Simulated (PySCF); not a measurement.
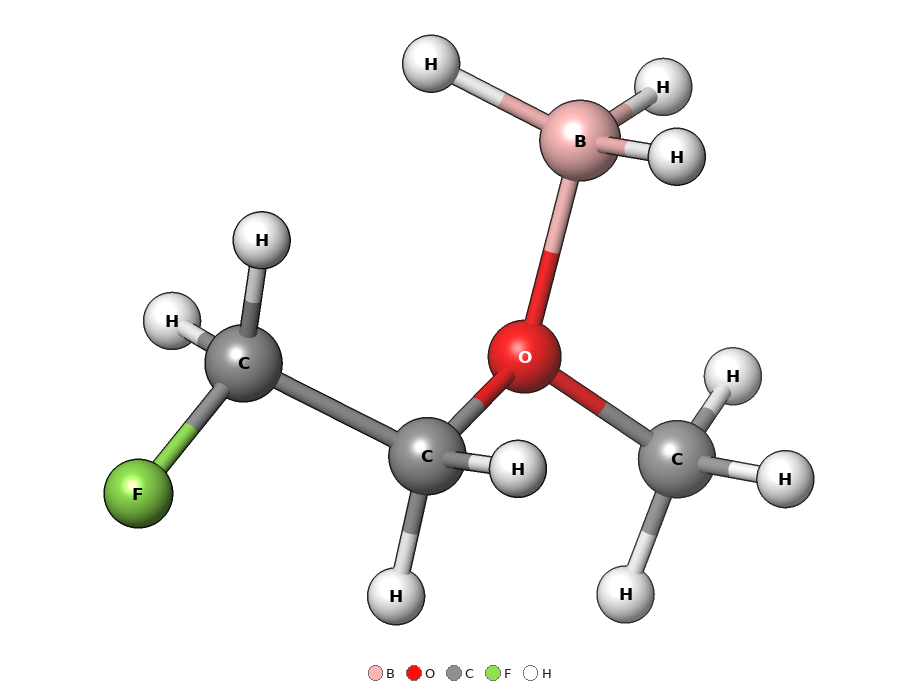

Computed geometry: PBE0-D3(BJ)/def2-SVP optimisation. No frequency run is at hand to confirm it as a minimum. Method: PBE0/aug-cc-pVDZ, gas phase (PySCF 2.14.0). Excitations: vertical, linear response.

Q: What is the HOMO energy (Kohn–Sham orbital)?

A: −8.04 eV.

Q: Estimate the brightest of the 10 lowest singlets.

A: 7.61 eV.

Q: Give the dipole moment at this level.

A: 3.59 D.

Q: Estimate the LUMO energy (Kohn–Sham orbital).

A: −0.28 eV.

Time and hardware: the TDDFT PBE0/aug-cc-pVDZ run behind this (16 atoms in its input) took 39 s on one thread (processor not recorded).
